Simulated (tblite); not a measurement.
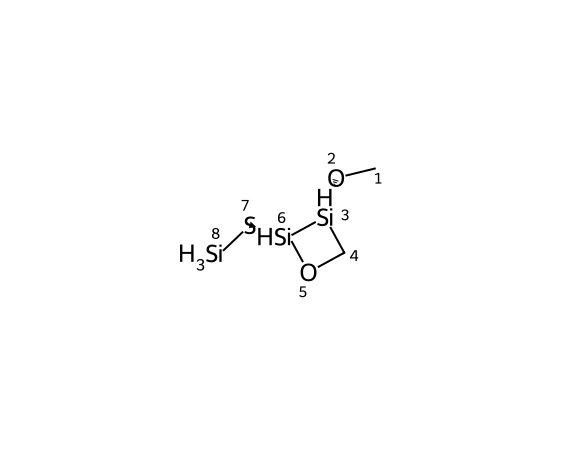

Skeletal drawing with numbered atoms; wedges and dashes mark any stereocentres. The configuration is that of a computed structure (GFN2-xTB).

**Give the R/S and E/Z labels.**

Si3: S; Si6: R.

**Give a SMILES with the stereochemistry.**

CO[Si@@H]1CO[Si@H]1S[SiH3]

Time and hardware: the GFN2-xTB harmonic vibrations run behind this (18 atoms in its input) needed 4 s of wall time on one thread of AMD EPYC, with a peak memory of 0.18 GiB. The host was shared with other jobs.
